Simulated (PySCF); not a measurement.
# CH₁₁NSi₃ (SMILES [SiH3]NC[SiH2][SiH3]): what the fields show

```xyz
16

Si   -2.5677   -0.2089    0.2009
N    -1.0446    0.5836    0.2099
C    -0.2113    0.7558   -0.9659
Si    1.6304    0.7149   -0.4519
Si    2.0582   -1.2203    0.7327
H    -2.3267   -1.4985   -0.4483
H    -2.9131   -0.3235    1.6157
H    -3.6511    0.4793   -0.5222
H    -0.9074    1.3355    0.8680
H    -0.4645    1.6804   -1.5011
H    -0.4335   -0.0640   -1.6507
H     2.4205    0.8890   -1.6806
H     1.8617    1.9437    0.3296
H     3.4339   -1.2315    1.2454
H     1.1838   -1.3951    1.8945
H     1.9239   -2.4315   -0.0850
```

Geometry: GFN2-xTB.

Level of theory: PySCF 2.14.0, CAM-B3LYP/def2-SVPD, SCF density, gas phase.

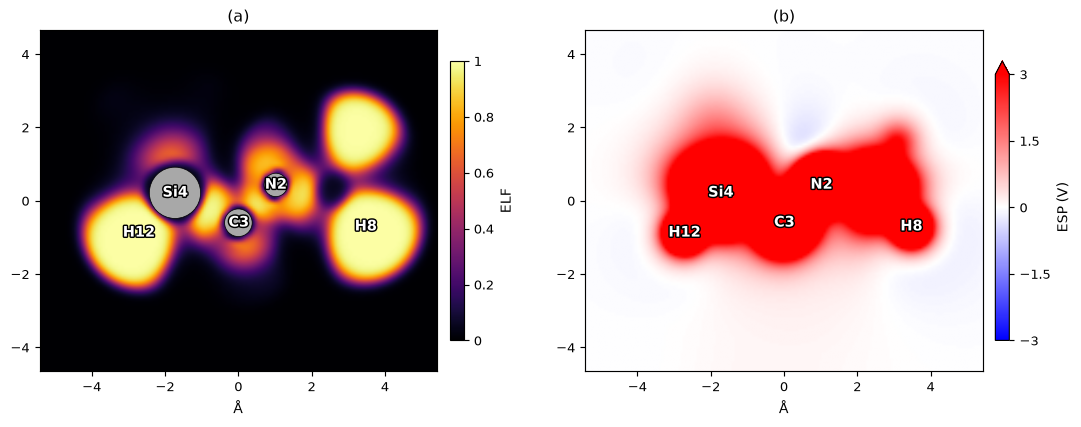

Figure 1. (a) ELF; (b) molecular electrostatic potential on the plane of atoms N2, C3 and Si4. Grey discs cover the atomic cores in the ELF map.

Q: Describe what can be read from this map.

A:
- The section cuts through N, C, Si and H sites.
- C–N (1.45 Å): the ELF peaks at about 0.90 between the atoms, as expected for a shared electron pair.
- C–Si (1.91 Å): the ELF peaks at about 1 between the atoms; a covalent bond.
- Si–H (1.47 Å): the ELF climbs to about 1 towards the hydrogen, as it does in any bond to H.
- In this plane, outside the dense part of the molecule, the potential is most negative (−0.3 V) near N2.

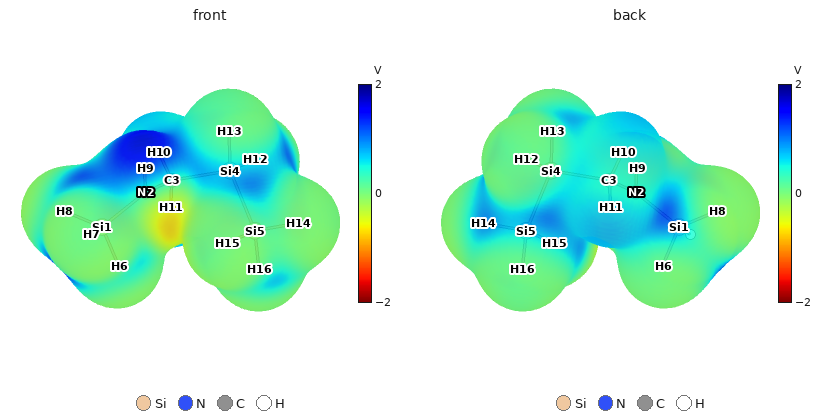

Figure 2. The molecular electrostatic potential painted on the density surface at 0.002 e/bohr³, seen from the front and from behind; the colour scale runs from red (negative) to blue (positive).

Q: Where is the surface potential most negative and most positive?

A: The most negative region (about −0.6 V) lies over N2, the most positive (about +1.6 V) over H9.

Time and hardware: the TDDFT CAM-B3LYP/def2-SVPD run behind this (16 atoms in its input) took 76 s of wall time on one thread of Arm Neoverse N1, with a peak memory of 0.92 GiB. The host was shared with other jobs, which can slow a run.
